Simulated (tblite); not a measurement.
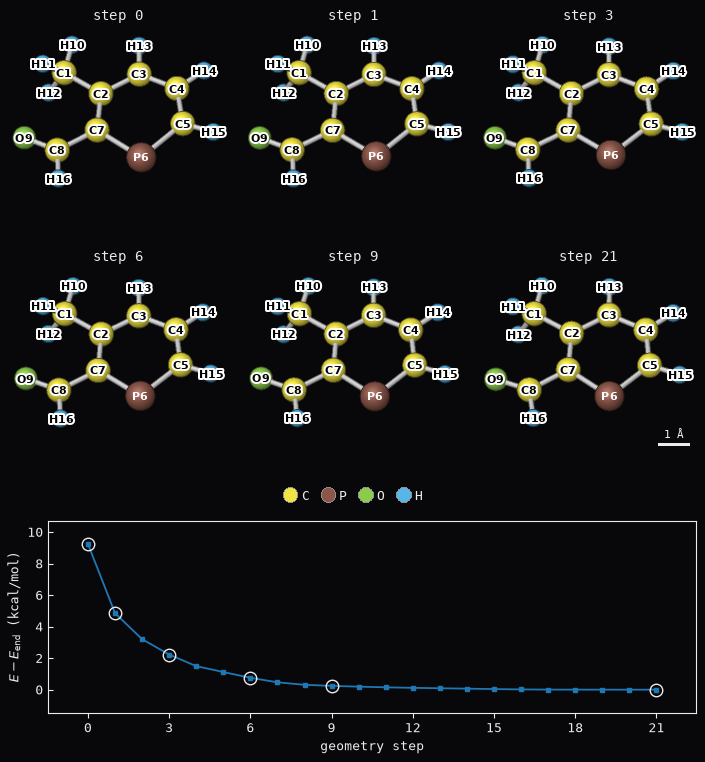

Frames of a relaxation of C7H7OP, marked on the history of the run. Style: ball-and-stick. Shown at a tilt.

The calculation used GFN2-xTB geometry optimisation, gas phase in tblite. 

Q: What happens along the run?

A: H16 moves most after the best rigid fit: 0.17 Å. By element the largest moves are H 0.17 Å, P 0.11 Å, C 0.11 Å, O 0.05 Å. Near-neighbour distances that change, for instance: P6–C7 1.861 → 1.756 Å, C5–P6 1.830 → 1.729 Å, C2–C3 1.430 → 1.390 Å, C7–C8 1.486 → 1.462 Å. Bond angles that change, for instance: C7–C8–H16 116.1° → 111.5°, C7–C8–O9 125.0° → 128.1°, H10–C1–H11 106.3° → 109.3°. After 21 geometry steps the energy has fallen by 9.24 kcal/mol. From step 0 to 1: P6 moves most (0.04 Å), energy −4.38 kcal/mol. From step 1 to 3: P6 moves most (0.05 Å), energy −2.63 kcal/mol. From step 3 to 6: H16 moves most (0.06 Å), energy −1.48 kcal/mol. From step 6 to 9: H16 moves most (0.05 Å), energy −0.51 kcal/mol. From step 9 to 21: H10 moves most (0.05 Å), energy −0.24 kcal/mol.

Run time: the GFN2-xTB geometry optimisation behind this (16 atoms in its input) took 0.15 s of wall time on one thread of Arm Neoverse V1, with a peak memory of 0.18 GiB. The host was shared with other jobs.
